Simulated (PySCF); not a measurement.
## Atomic calculation for Tc⁻

Tc⁻, configuration 1s2 2s2 2p6 3s2 3p6 3d10 4s2 4p6 4d6 5s2, multiplicity 5. Computed at this level: unrestricted PBE0, aug-cc-pVTZ-DK, spin-free X2C-1e, Gaussian nucleus (PySCF).

**Input**
```python
from pyscf import gto, scf, dft, mp, cc
import basis_set_exchange as bse
mol = gto.M(atom="Tc 0 0 0", charge=-1, spin=4, symmetry="D2h",
            basis=gto.basis.parse(bse.get_basis("aug-cc-pVTZ-DK", elements=["Tc"], fmt="nwchem")),
            nucmod="G")
mf = dft.UKS(mol, xc="PBE0").sfx2c1e()
mf.irrep_nelec = {'Ag': (9, 7), 'B1g': (2, 2), 'B2g': (2, 1), 'B3g': (2, 1), 'B1u': (3, 3), 'B2u': (3, 3), 'B3u': (3, 3)}
mf.kernel()
```

The script is an equivalent of what the driver set up; the driver started from orbitals of its own, so the log can be shorter than this script's would be, and it computed the properties (radii, ⟨L²⟩, response) afterwards. It held the occupations shell by shell, which the script's counts by irreducible representation don't always enforce.

Hardware: 1 CPU thread, shared host.

**The program's output (extracts)**
```
damping factor = 0
level_shift factor = 0
DIIS = <class 'pyscf.scf.diis.CDIIS'>
diis_start_cycle = 1
diis_space = 10
diis_damp = 0
SCF conv_tol = 1e-09
SCF conv_tol_grad = None
number electrons alpha = 24  beta = 20
XC functionals = PBE0
    C. Adamo and V. Barone.,  J. Chem. Phys. 110, 6158 (1999)
    M. Ernzerhof and G. E. Scuseria.,  J. Chem. Phys. 110, 5029 (1999)
cycle= 1 E= -4284.86665660618  delta_E= -0.0182  |g|= 0.0345  |ddm|= 1.43
cycle= 2 E= -4284.86780249598  delta_E= -0.00115  |g|= 0.0229  |ddm|= 0.265
cycle= 3 E= -4284.86806272968  delta_E= -0.00026  |g|= 0.0196  |ddm|= 0.134
cycle= 4 E= -4284.86825128658  delta_E= -0.000189  |g|= 0.00301  |ddm|= 0.0355
cycle= 5 E= -4284.86829513287  delta_E= -4.38e-05  |g|= 0.00068  |ddm|= 0.0677
cycle= 6 E= -4284.86829691226  delta_E= -1.78e-06  |g|= 0.000326  |ddm|= 0.0117
cycle= 7 E= -4284.86829709033  delta_E= -1.78e-07  |g|= 3.95e-05  |ddm|= 0.00233
cycle= 8 E= -4284.86829710392  delta_E= -1.36e-08  |g|= 1.64e-05  |ddm|= 0.000379
cycle= 9 E= -4284.86829710598  delta_E= -2.06e-09  |g|= 7.18e-06  |ddm|= 0.00021
cycle= 10 E= -4284.86829710614  delta_E= -1.6e-10  |g|= 7.15e-07  |ddm|= 4.92e-05
converged SCF energy = -4284.86829710614  <S^2> = 6.0816974  2S+1 = 5.0325729
```

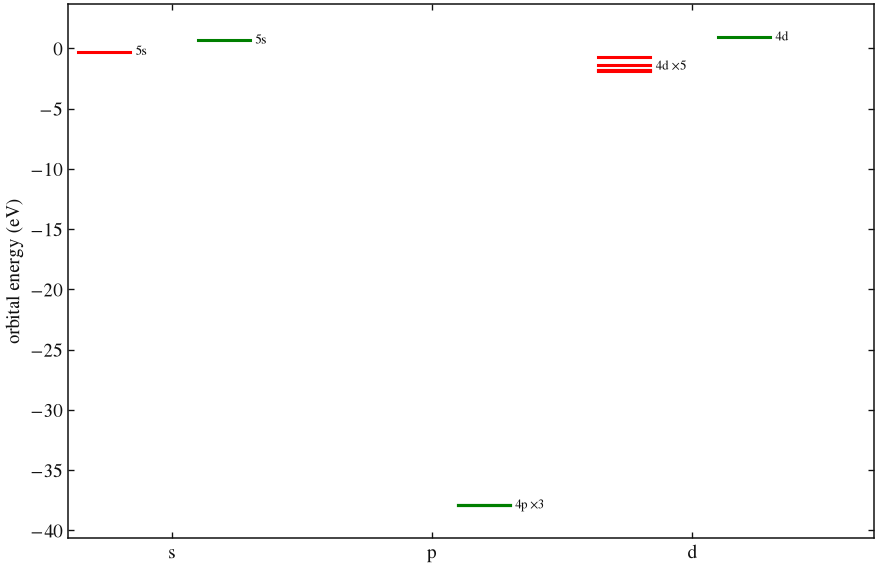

Orbital energies of the mean field, from the top down to −37.9 eV, by angular momentum, α spin at the left of each column and β at the right; ×n counts the orbitals under one label. The highest filled orbital is 4d β at 0.923 eV, the lowest empty one p β at 2.35 eV. A filled level above zero isn't a property of the atom (see the remarks).

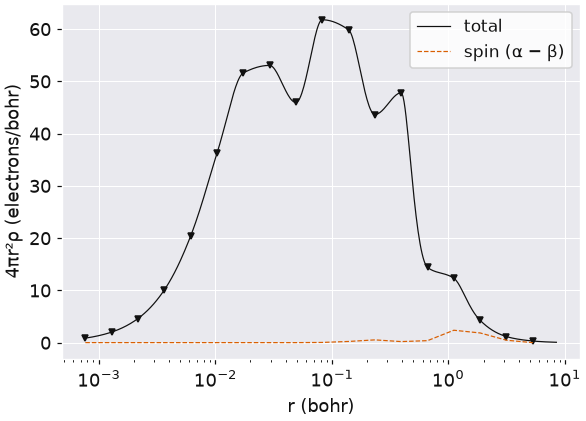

Spherically averaged radial density 4πr²ρ of the mean field and its spin part; markers are the stored points, which are sparse, and the line is a monotone interpolation between them. The largest stored value is 61.8 electrons/bohr at r = 0.083 bohr. Root-mean-square radii of the shells: 3s 0.443, 3p 0.448, 4s 1.13, 4p 1.27, 4d 2.12, 5s 4.97 bohr. That of 4d and 5s is set by the basis, since the level lies above zero.

**Results in brief**

```
      quantity                                        value
       outcome  converged; a filled orbital lies above zero
  total energy                           −4284.8683 hartree
          ⟨S²⟩                                        6.082
          ⟨L²⟩                                         6.03
SCF iterations                                           10
      CPU time                      2.4 s (integrals apart)
```

**Notes**

The highest filled orbital (4d, 0.923 eV) lies above zero. That is common for anions, where the functional's self-interaction leaves the outer electrons unbound; only the finite basis holds them, so such levels depend on it. Radii and densities are those of the two-component orbitals, without the picture-change correction, so the innermost s shells come out slightly too small (about 1 % for 1s near Z = 40, more for heavier atoms).
